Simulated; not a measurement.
**Stack of 2H-MoOSe under Ti2CO2 MXene, unshifted in a perpendicular field**

What dipole does a perpendicular field induce in the stack of 2H-MoOSe under Ti2CO2 MXene, unshifted, and does the gap follow? A positive field points along +c.

Calculated with an electronic-structure code; plane-wave DFT, PBE-D3(BJ), built-in PAW, in the first sound run; inputs show where later runs differ.

**1. The starting structure**

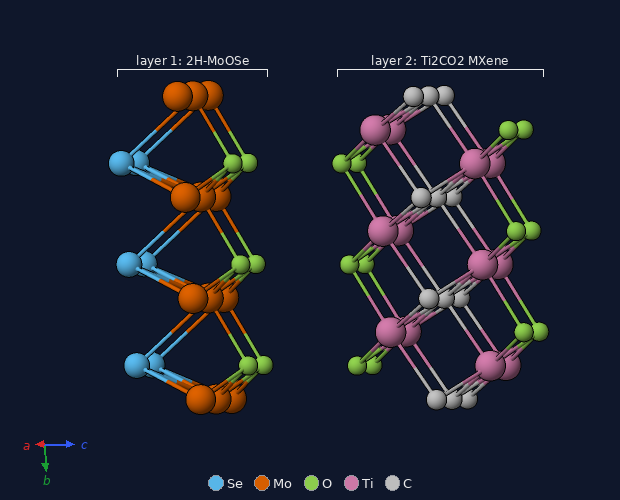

The cell as given, from the side, with the c axis across the page (selenium blue, molybdenum orange, oxygen green, titanium pink, carbon light grey). 2×3×1 cells are drawn. Bonds to atoms that aren't drawn are left out. Some periodic images of atoms are drawn too.

The cell holds 8 atoms: 1 Se, 1 Mo, 3 O, 2 Ti and 1 C. Its edges and angles: a = 3.087 Å, b = 3.087 Å, c = 28.509 Å, α = 90.0°, β = 90.0°, γ = 120.0°. Regions: layer 1: 2H-MoOSe, 3 atoms (1 Se, 1 Mo and 1 O); layer 2: Ti2CO2 MXene, 5 atoms (2 O, 2 Ti and 1 C). Vacuum lies along c.

Structure file:

```cif
data_structure
_symmetry_space_group_name_H-M 'P 1'
_symmetry_Int_Tables_number 1
_cell_length_a 3.0870
_cell_length_b 3.0870
_cell_length_c 28.5091
_cell_angle_alpha 90.000
_cell_angle_beta 90.000
_cell_angle_gamma 120.000
_cell_volume 235.29
loop_
_atom_site_label
_atom_site_type_symbol
_atom_site_fract_x
_atom_site_fract_y
_atom_site_fract_z
_atom_site_occupancy
Se1 Se 0.33333 0.66667 0.31569 1
Mo2 Mo 0.00000 0.00000 0.38263 1
O3 O 0.33333 0.66667 0.41973 1
O4 O 0.33333 0.66667 0.52145 1
Ti5 Ti 0.66667 0.33333 0.55997 1
C6 C 0.00000 0.00000 0.60288 1
Ti7 Ti 0.33333 0.66667 0.64579 1
O8 O 0.66667 0.33333 0.68431 1
```

**2. Relaxation**

The starting cell is a guess, so the in-plane lattice and the atoms are relaxed first, with the slab cut off from its images along the normal. The program lengthens the vector along the normal by itself, so c and the volume that it reports differ from the typed ones.

input.yaml reads:

```yaml
crystal:
  lattice:
    - [3.087046, 0.0, 0.0]
    - [-1.543523, 2.6734602587, 0.0]
    - [0.0, 0.0, 28.5091372344]
  atoms:
    - { symbol: Se, position: [0.3333333333, 0.6666666667, 0.3156882625] }
    - { symbol: Mo, position: [0.0, 0.0, 0.3826256628] }
    - { symbol: O, position: [0.3333333333, 0.6666666667, 0.4197277845] }
    - { symbol: O, position: [0.3333333333, 0.6666666667, 0.521449558] }
    - { symbol: Ti, position: [0.6666666667, 0.3333333333, 0.5599725759] }
    - { symbol: C, position: [0.0, 0.0, 0.6028806477] }
    - { symbol: Ti, position: [0.3333333333, 0.6666666667, 0.6457887195] }
    - { symbol: O, position: [0.6666666667, 0.3333333333, 0.6843117375] }
  periodic: [true, true, false]
kpoints:
  mp_grid: { grid: [12, 12, 1] }
hamiltonian:
  xc: pbe
  dispersion: d3bj
scf:
  occupations: { method: fermi_dirac, width: 0.05 }
  convergence: { dr2_threshold: 1.0e-09 }
relax:
  f_tol: 0.004
  max_steps: 90
  cell: {}
output:
  write_potential: true
  write_density: true
  volumetric_format: npy
```

The run is started by

```
$ dft run input.yaml --threads 4 --pin off --max-ram 6144MiB --backend cpu --events-out ev --progress --plain --runs-dir out
```

Numbers of over 12 decimals in the logs are rounded to 6 here.

Log:

```text
Warning: crystal.periodic: the lattice vector that does not repeat stood 0.000° off the slab's normal, 28.509 Å along it as the deck builds it. The run solves the slab on a vector along the normal, 44.818 Å long, with every atom where it was (on the deck's vector they left 18.00 Å outside them, and the widest stretch free of ions among them is 2.90 Å). A fractional position that the run reports is one of the run's ce [...]
Warning: relax.cell: scf.convergence.dr2_threshold = 1e-9 eV is looser than the 1.90193295976e-10 eV advised for a relaxation that steers and ends on the stress (1e-10 eV for each atom of the cell: 8, times the square of relax.cell.stress_2d_tol = 0.05 N/m over 20.5 Å (the atoms' height at the walk's start and 5 Å past either face), 2.438e-2 GPa, over a crystal's default 0.05). What an SCF threshold leaves in a stress goes as its square root, and in the free energy as the threshold itself, and one threshold admits the most on a small cell: [figures from the program's tests cut] Set scf.convergence.dr2_threshold to 1.90193295976e-10 eV or tighter. [rest of the remark cut]
crystal.periodic: the lattice vector that does not repeat stood 0.000° off the slab's normal, 28.509 Å along it as the deck builds it. The run solves the slab on a vector along the normal, 44.818 Å long, with every atom where it was (on the deck's vector they left 18.00 Å outside them, and the widest stretch free of ions among them is 2.90 Å). A fractional position that the run reports is one of the run's cell, which [...]
Engine: dft, aarch64-unknown-linux-gnu
Pseudopotentials: kind: paw
Pseudopotential: Se, paw, valence charge 16, recommended cutoff 420 eV (normal), Se.paw
Pseudopotential: Mo, paw, valence charge 14, recommended cutoff 420 eV (normal), Mo.paw
Pseudopotential: O, paw, valence charge 6, recommended cutoff 420 eV (normal), O.paw
Pseudopotential: Ti, paw, valence charge 12, recommended cutoff 420 eV (normal), Ti.paw
Pseudopotential: C, paw, valence charge 4, recommended cutoff 420 eV (normal), C.paw
Functional definition: PBE
  parameter kappa = 0.804
  parameter beta = 0.066725
  exchange = pbe_x(kappa = kappa, mu = beta*pi^2/3)
  correlation = pbe_c(beta = beta)
Crystal: 8 atoms, lattice volume = 369.889 Å³
Basis set: ecut = 420 eV, 7205 PW (Γ), exchange–correlation on 48×48×600 points (8 copies of the dense FFT grid, shifted against one another)
Bands: 46, of which v1, the nominal top of the filled ones, is band 38 counted from 1 (37 counted from 0)
Symmetry: 6 space group operations
Space group: P3m1 (ITA 156), of the structure as read, at distance tolerance 7.2e-5 Å
k-points: 19 of 144 (time reversal used)
Non-local potential: Se, projectors of the file, l = 0: 2, l = 1: 2, l = 2: 3, l = 3: 1
Non-local potential: Mo, projectors of the file, l = 0: 3, l = 1: 2, l = 2: 2, l = 3: 1
Non-local potential: O, projectors of the file, l = 0: 2, l = 1: 2, l = 2: 1
Non-local potential: Ti, projectors of the file, l = 0: 3, l = 1: 2, l = 2: 3, l = 3: 1
Non-local potential: C, projectors of the file, l = 0: 2, l = 1: 2, l = 2: 1
PAW form: soft (Blöchl's): semilocal exchange-correlation on the pseudo side does not see the compensation charge
PAW one-centre angular grid: Se, 590 points (default); XC on 64 Gauss nodes
PAW one-centre angular grid: Mo, 590 points (default); XC on 64 Gauss nodes
PAW one-centre angular grid: O, 110 points (default); XC on 64 Gauss nodes
PAW one-centre angular grid: Ti, 590 points (default); XC on 64 Gauss nodes
PAW one-centre angular grid: C, 110 points (default); XC on 64 Gauss nodes
Initial density: superposition of atomic densities (neutral atoms: chi_scale 0, normalization atom), corrected by the library's trained network
Initial wavefunctions: pseudopotential atomic-orbital guess
Functional: x = pbe(κ = 0.804, μ = 0.219515), c = pbe(β = 0.066725)
SCF iter   1: F=—  HF=-17385.028211 eV  |F-HF|=—  |Δ(HF+E_count)|=         —  Δρ=5.07e-3  dr2=3.62e-1  ethr=1.77e-3  ⟨swp⟩=10.9  Hψ=5149  notcnv=0  defer=1
preconditioner: auto → LDOS  [metal: Δε(μ)=0.100 eV  Ē_g=8.204 eV  σ=0.050 eV  W_gap=0.43  n_scr=28 (ndim 8)  ℏωp=12.5 eV  f_vac=0.701  D(μ)=0.37/eV (n_scr^D=6)  β→1.0]
SCF iter   2: F=—  HF=-17385.282936 eV  |F-HF|=—  |Δ(HF+E_count)|=   2.55e-1  Δρ=2.04e-2  dr2=2.90e0  ethr=4.77e-4  ⟨swp⟩=4.0  Hψ=2353  notcnv=0  defer=20  recentre
SCF iter   3: F=—  HF=-17385.005316 eV  |F-HF|=—  |Δ(HF+E_count)|=   2.78e-1  Δρ=3.19e-3  dr2=1.71e-1  ethr=4.77e-4  ⟨swp⟩=3.6  Hψ=2001  notcnv=0  defer=24
SCF iter   4: F=—  HF=-17384.994623 eV  |F-HF|=—  |Δ(HF+E_count)|=   1.07e-2  Δρ=1.71e-3  dr2=7.64e-2  ethr=2.24e-4  ⟨swp⟩=4.1  Hψ=1563  notcnv=0  defer=29
SCF iter   5: F=—  HF=-17384.990573 eV  |F-HF|=—  |Δ(HF+E_count)|=   4.05e-3  Δρ=9.96e-4  dr2=7.24e-3  ethr=1.01e-4  ⟨swp⟩=2.7  Hψ=1362  notcnv=0  defer=22
SCF iter   6: F=—  HF=-17384.991194 eV  |F-HF|=—  |Δ(HF+E_count)|=   6.21e-4  Δρ=7.37e-4  dr2=1.80e-2  ethr=9.53e-6  ⟨swp⟩=3.0  Hψ=1582  notcnv=0  defer=25
SCF iter   7: F=—  HF=-17384.990057 eV  |F-HF|=—  |Δ(HF+E_count)|=   1.14e-3  Δρ=2.09e-4  dr2=6.08e-4  ethr=9.53e-6  ⟨swp⟩=2.6  Hψ=1214  notcnv=0  defer=25
SCF iter   8: F=—  HF=-17384.990207 eV  |F-HF|=—  |Δ(HF+E_count)|=   1.51e-4  Δρ=1.86e-4  dr2=7.72e-4  ethr=7.99e-7  ⟨swp⟩=3.1  Hψ=1658  notcnv=0  defer=25
SCF iter   9: F=—  HF=-17384.990157 eV  |F-HF|=—  |Δ(HF+E_count)|=   5.05e-5  Δρ=4.91e-5  dr2=6.83e-6  ethr=7.99e-7  ⟨swp⟩=1.9  Hψ=1049  notcnv=0  defer=25
SCF iter  10: F=—  HF=-17384.990177 eV  |F-HF|=—  |Δ(HF+E_count)|=   2.05e-5  Δρ=2.66e-5  dr2=1.87e-5  ethr=8.98e-9  ⟨swp⟩=3.9  Hψ=2210  notcnv=0  defer=25
SCF iter  11: F=—  HF=-17384.990178 eV  |F-HF|=—  |Δ(HF+E_count)|=   1.19e-6  Δρ=9.29e-6  dr2=5.36e-7  ethr=8.98e-9  ⟨swp⟩=2.8  Hψ=1347  notcnv=0  defer=25
SCF iter  12: F=—  HF=-17384.990179 eV  |F-HF|=—  |Δ(HF+E_count)|=   3.22e-7  Δρ=4.86e-6  dr2=1.32e-7  ethr=7.05e-10  ⟨swp⟩=3.5  Hψ=1918  notcnv=0  defer=25
SCF iter  13: F=—  HF=-17384.990179 eV  |F-HF|=—  |Δ(HF+E_count)|=   2.71e-7  Δρ=2.19e-6  dr2=1.84e-8  ethr=1.74e-10  ⟨swp⟩=3.2  Hψ=1770  notcnv=0  defer=25
SCF iter  14: F=—  HF=-17384.990179 eV  |F-HF|=—  |Δ(HF+E_count)|=   8.60e-9  Δρ=6.92e-7  dr2=1.44e-9  ethr=2.42e-11  ⟨swp⟩=3.6  Hψ=1762  notcnv=0  defer=25
SCF iter  15: F=-17384.990179 eV  HF=-17384.990179 eV  |F-HF|=7.16e-9  |Δ(HF+E_count)|=  5.02e-10  Δρ=1.80e-7  dr2=1.01e-10  ethr=1.32e-12  ⟨swp⟩=12.0  Hψ=6751  notcnv=0
SCF 1 converged in 15 iterations: F = -17384.990179 eV  dr2 = 1.01e-10
[...]
relax step   5: F+E_penalty+E_count = -17385.94498274 eV  Δ(F+E_penalty+E_count) = -2.778e-4 eV  max|allowed force component| = 1.922e-2 eV/Å  Δτ_max = 0.0042 Å  P = +0.001 N/m  Ω = 354.753 Å³  energy of the carried Pulay correction = +1.116e-2 eV  fix = [c, alpha, beta]  reactions: c +0.000 N/m  (11 SCF iters, accepted)
[...]
relax step   6: F+E_penalty+E_count = -17385.94494729 eV  Δ(F+E_penalty+E_count) = +3.545e-5 eV  max|allowed force component| = 4.799e-3 eV/Å  Δτ_max = 0.0009 Å  P = -0.025 N/m  Ω = 354.813 Å³  energy of the carried Pulay correction = +1.111e-2 eV  fix = [c, alpha, beta]  reactions: c -0.000 N/m  (9 SCF iters, accepted)
[...]
relax step   7: F+E_penalty+E_count = -17385.94498470 eV  Δ(F+E_penalty+E_count) = -3.741e-5 eV  max|allowed force component| = 1.912e-3 eV/Å  Δτ_max = 0.0005 Å  P = +0.005 N/m  Ω = 354.766 Å³  energy of the carried Pulay correction = +1.115e-2 eV  fix = [c, alpha, beta]  reactions: c +0.000 N/m  (11 SCF iters, accepted)
[...]
relax step   8: F+E_penalty+E_count = -17385.93664217 eV  Δ(F+E_penalty+E_count) = +8.343e-3 eV  max|allowed force component| = 1.688e-3 eV/Å  Δτ_max = 0.0000 Å  P = -0.229 N/m  Ω = 354.766 Å³  fix = [c, alpha, beta]  reactions: c -0.000 N/m  stress off target by 2.29e-1 N/m on what of the cell is left free  SCF on the basis re-selected at this cell (its energy is not comparable with the rows above)  (7 SCF iters)
[...]
relax step   9: F+E_penalty+E_count = -17385.93690649 eV  Δ(F+E_penalty+E_count) = -2.643e-4 eV  max|allowed force component| = 1.192e-3 eV/Å  Δτ_max = 0.0017 Å  P = +0.022 N/m  Ω = 354.462 Å³  energy of the carried Pulay correction = +2.208e-4 eV  fix = [c, alpha, beta]  reactions: c +0.000 N/m  (11 SCF iters, accepted)
iter 1 solved again at ethr=1.89e-7 eV; its pass at ethr=3.10e-3 eV (dr2=1.43e-4 eV) is discarded
SCF iter   1: F=—  HF=-17385.936686 eV  |F-HF|=—  |Δ(HF+E_count)|=         —  Δρ=4.85e-6  dr2=6.53e-8  ethr=1.89e-7  ⟨swp⟩=6.7  Hψ=9419  notcnv=0
eigensolver tolerance schedule: the retry pair's looser diagonalisation over-reported the residual by 2191.44 of it (diagonalisation noise at 0.15 of the residual, at the tolerance the schedule requests for it); recorded, not acted on — ethr = c·dr2/N_el stays at c = 1.0e-1
preconditioner: auto → LDOS  [insulator: Δε(μ)=0.324 eV  Ē_g=8.758 eV  σ=0.050 eV  W_gap=0.91  n_scr=30 (ndim 8)  ℏωp=12.8 eV  f_vac=0.706  D(μ)=0.08/eV (n_scr^D=2)  ε∞_Penn≈3.1  β→1.0]
SCF iter   2: F=—  HF=-17385.936668 eV  |F-HF|=—  |Δ(HF+E_count)|=   1.85e-5  Δρ=4.37e-6  dr2=6.03e-8  ethr=8.60e-11  ⟨swp⟩=5.9  Hψ=3396  notcnv=0
SCF iter   3: F=—  HF=-17385.936668 eV  |F-HF|=—  |Δ(HF+E_count)|=   1.94e-8  Δρ=1.83e-6  dr2=1.29e-8  ethr=7.93e-11  ⟨swp⟩=2.9  Hψ=1503  notcnv=0
SCF iter   4: F=—  HF=-17385.936668 eV  |F-HF|=—  |Δ(HF+E_count)|=   6.97e-9  Δρ=1.36e-6  dr2=5.33e-9  ethr=1.69e-11  ⟨swp⟩=2.8  Hψ=1402  notcnv=0
SCF iter   5: F=—  HF=-17385.936668 eV  |F-HF|=—  |Δ(HF+E_count)|=   3.47e-9  Δρ=6.11e-7  dr2=1.58e-9  ethr=7.02e-12  ⟨swp⟩=3.1  Hψ=1627  notcnv=0
SCF iter   6: F=-17385.936668 eV  HF=-17385.936668 eV  |F-HF|=3.46e-10  |Δ(HF+E_count)|=  9.82e-11  Δρ=2.07e-7  dr2=9.02e-10  ethr=1.32e-12  ⟨swp⟩=16.7  Hψ=7322  notcnv=0
SCF 10 converged in 6 iterations: F = -17385.936668 eV  dr2 = 9.02e-10
relax step  10: F+E_penalty+E_count = -17385.93666787 eV  Δ(F+E_penalty+E_count) = +2.386e-4 eV  max|allowed force component| = 1.174e-3 eV/Å  Δτ_max = 0.0000 Å  P = +0.019 N/m  Ω = 354.462 Å³  fix = [c, alpha, beta]  reactions: c +0.000 N/m  stress off target by 1.91e-2 N/m on what of the cell is left free  SCF on the basis re-selected at this cell (its energy is not comparable with the rows above)  (6 SCF iters)
basis re-selected at this cell: Δ(F+E_penalty+E_count) = +2.386e-4 eV, ΔP = -0.003 N/m vs the last step (what re-selecting the basis moved, of the pressure what is left beyond the Pulay correction that the steps carried, after the strain that the cell walked since its last selection, with what the two solves' SCF thresholds leave and, on support functions, any second-order correction that the steps lacked; it is no m [...]
WARN: The output density's exchange-correlation potential varies sharply where the density is thin. Do not read a vacuum level from v_tot or v_xc, or from such a field of the output density. On a cell that repeats whose density bears no net charge and no dipole along the vacuum's axis use v_es (v_loc + v_h of the components); under efield.dipole_correction with no amplitude use v_es + v_field, which holds any externa [...]
SCF converged after 6 iterations
Free energy (F): -17385.936668 eV
Harris-Foulkes:  -17385.936668 eV  (|F-HF|=3.46e-10)
Internal energy: -17385.935655 eV  (E = F + TS)
E sigma→0 (E₀):  -17385.936162 eV
Entropy (-TS):   -0.001012 eV (-0.127 meV/atom)
Fermi energy:    -4.522298 eV
--- Per-component energies (eV) ---
  E_band       = -2123.215556
  E_kinetic    = 1721.109877
  E_local      = -465826.077818  (includes V_loc(G=0)·N_el)
  E_nonlocal   = -275.186630
  E_hartree    = 231773.820526
  E_xc         = -756.015290
  E_vxc        = -918.414987  (∫ρ·V_xc dr)
  E_paw        = -7775.724202  (= ΣΔE_a)
  E_vpaw       = -372.293362  (= ΣTr[D̂ρ^β])
  E_aug_tail   = 0.007071  (compensation charges beyond the density's cutoff)
  E_ewald      = 223754.291612
  E_disp       = -2.160801  (pairwise vdW)
  E_smearing   = -0.001012  (= −TS)
  E_closure    = -0.000000  (closes the sum)
  Σ components = -17385.936668   (vs F -17385.936668, Δ=0.00e0)
--- Forces (eV/Å), atoms counted from 1 ---
  atom   1  Se    -0.00000000    -0.00000000     0.00012558
  atom   2  Mo    -0.00000000    -0.00000000    -0.00036919
  atom   3  O      0.00000000    -0.00000000     0.00081080
  atom   4  O     -0.00000000     0.00000000    -0.00117335
  atom   5  Ti     0.00000000     0.00000000     0.00065049
  atom   6  C      0.00000000     0.00000000    -0.00026100
  atom   7  Ti     0.00000000    -0.00000000    -0.00025429
  atom   8  O      0.00000000    -0.00000000     0.00047228
  max |Σ_I F_I| component: 1.33e-6 eV/Å
--- 2D stress c σ (N/m, compression-positive) ---
        0.019064       0.000000       0.000000
       -0.000000       0.019064       0.000000
        0.000000       0.000000       0.000000
  P = ½ c Tr σ = 0.0191 N/m
--- Band table (eV; the first three rows and the last of 19) ---
  k-point 0: bands = [... 34 lower, -5.8060, -5.2183, -4.6487, -4.6487, -3.9899, -3.9899, -3.1648, -3.1648, ... 4 higher]
  k-point 1: bands = [... 34 lower, -5.7058, -5.4046, -5.3125, -5.1179, -3.7908, -3.5317, -3.2581, -3.2083, ... 4 higher]
  k-point 2: bands = [... 34 lower, -6.5553, -5.8403, -5.6867, -5.5764, -3.9367, -3.6647, -3.2814, -3.1307, ... 4 higher]
  k-point 18: bands = [... 34 lower, -7.7748, -7.4661, -7.4266, -6.4104, -4.3245, -3.4688, -3.0693, -3.0429, ... 4 higher]
  the weakly bound empty levels are not read free of the cell's end (no_gap_told)
--- Relaxed structure (8 steps of the walk, 8 accepted, 2 SCFs on fresh bases) ---
  F+E_penalty+E_count = -17385.93666787 eV   max|allowed force component| = 1.174e-3 eV/Å   (the final SCF, on the basis selected at the relaxed cell)
  cell:  # Å, volume = 354.4617 Å³
    - [3.021981, 0, 0]
    - [-1.510991, 2.617112, 0]
    - [0, 0, 44.818274]
  atoms:
    - { symbol: Se, position: [0.333333, 0.666667, 0.203843] }
    - { symbol: Mo, position: [-1.4844588766346345e-17, 4.9728739643591393e-17, 0.243567] }
    - { symbol: O, position: [0.333333, 0.666667, 0.268594] }
    - { symbol: O, position: [0.333333, 0.666667, 0.333346] }
    - { symbol: Ti, position: [0.666667, 0.333333, 0.353509] }
    - { symbol: C, position: [-1.608556218682345e-17, 4.972873964359141e-17, 0.382517] }
    - { symbol: Ti, position: [0.333333, 0.666667, 0.411515] }
    - { symbol: O, position: [0.666667, 0.333333, 0.431778] }
```

The job ended after 2.3 min (4 threads of Arm Neoverse V1, shared host; peak memory 0.92 GiB; 9.1 min of CPU time).

Step by step:

```
step  energy less that of the first step (eV)  largest force component (eV/Å)  volume (Å³)
   1                                   0.0000                          3.5636       369.89
   2                                  -0.6943                          2.8775       352.84
   3                                  -0.9469                          0.4138       354.83
   4                                  -0.9545                          0.0857       354.81
   5                                  -0.9548                          0.0192       354.75
   6                                  -0.9548                          0.0048       354.81
   7                                  -0.9548                          0.0019       354.77
  8*                                  -0.9465                          0.0017       354.77
   9                                  -0.9467                          0.0012       354.46
 10*                                  -0.9465                          0.0012       354.46
```

Relaxation steps marked * repeat the geometry before them on a plane-wave basis chosen anew for their cell, so energy and pressure can jump there.

The run keeps the 6 symmetry operations that it works with, so distortions that break them were not tested.

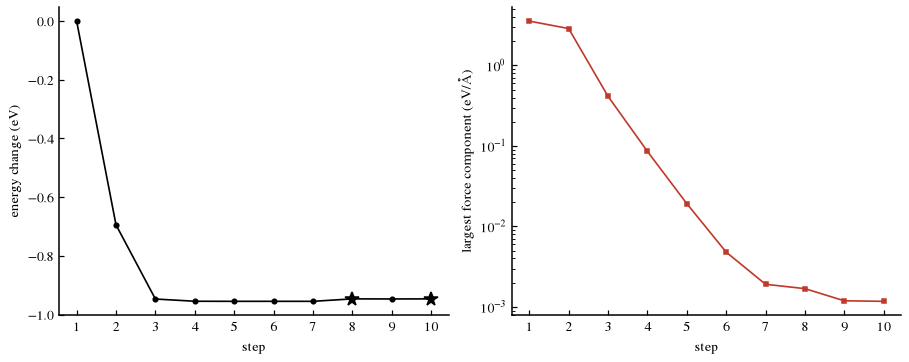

Energy and largest force along the relaxation. Stars mark steps on a basis chosen anew.

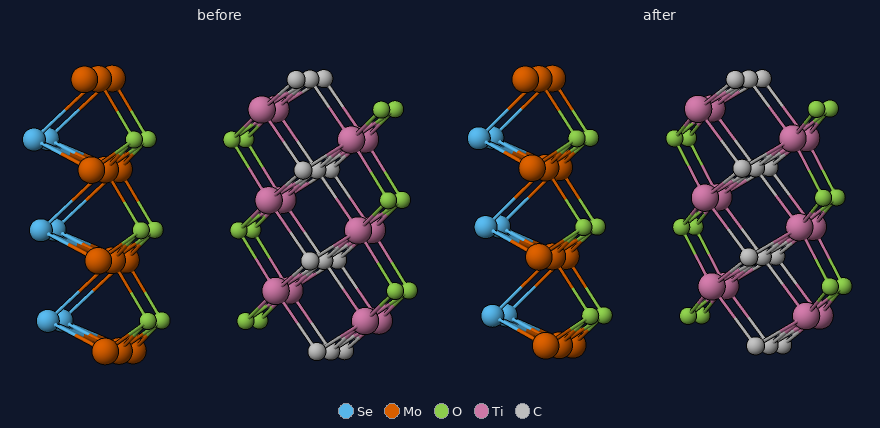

The structure before and after the relaxation, drawn at the same scale. Bonds to atoms that aren't drawn are left out.

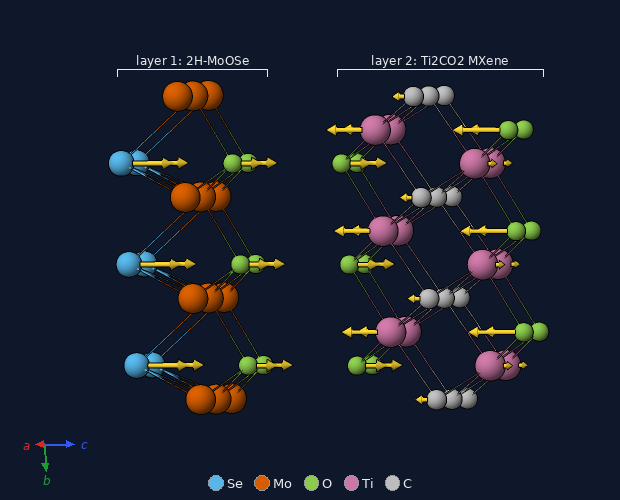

Displacements in the relaxation, exaggerated, measured against the changing cell; the longest in the cell stands for 0.16 Å. Bonds to atoms that aren't drawn are left out. 2×3×1 cells are drawn. Some periodic images of atoms are drawn too.

```csv
cell as run,before,after,change
a (Å),3.087,3.022,-2.1 %
b (Å),3.087,3.022,-2.1 %
```

The atoms that moved most (Å, along periodic axes as changes of fractional coordinates times the final cell, across vacuum about the mean position):

```
atom     dx     dy      dz  length
  O8  0.000  0.000  -0.158   0.158
 Se1  0.000  0.000   0.136   0.136
 Ti5  0.000  0.000  -0.121   0.121
  O4  0.000  0.000   0.074   0.074
  O3  0.000  0.000   0.072   0.072
  C6  0.000  0.000  -0.044   0.044
 Ti7  0.000  0.000   0.033   0.033
 Mo2  0.000  0.000   0.008   0.008
```

Final coordinates:

```cif
data_structure
_symmetry_space_group_name_H-M 'P 1'
_symmetry_Int_Tables_number 1
_cell_length_a 3.0220
_cell_length_b 3.0220
_cell_length_c 44.8183
_cell_angle_alpha 90.000
_cell_angle_beta 90.000
_cell_angle_gamma 120.000
_cell_volume 354.46
loop_
_atom_site_label
_atom_site_type_symbol
_atom_site_fract_x
_atom_site_fract_y
_atom_site_fract_z
_atom_site_occupancy
Se1 Se 0.33333 0.66667 0.20384 1
Mo2 Mo 0.00000 0.00000 0.24357 1
O3 O 0.33333 0.66667 0.26859 1
O4 O 0.33333 0.66667 0.33335 1
Ti5 Ti 0.66667 0.33333 0.35351 1
C6 C 0.00000 0.00000 0.38252 1
Ti7 Ti 0.33333 0.66667 0.41152 1
O8 O 0.66667 0.33333 0.43178 1
```

This step gave:

| Item | Value |
| --- | --- |
| energy at zero smearing | -17385.9362 eV |

The lattice constant a goes from 3.087 to 3.022 Å.

(Part 1 of 4 ends here.)

[Logs are printed without paths, hosts, clocks, repeated set-up lines and the standing remarks that a program may print on its own settings, such as how far it seeks lower states.]

[Hosts, paths, dates, database ids (printed as entryN), source tags and the programs' standing remarks are cut or masked in the printed files.]

[Maps of the electrostatic potential energy from the program leave out the sawtooth potential of an applied field or a dipole correction, so their vacuum need not be flat; planar profiles and work functions include it.]
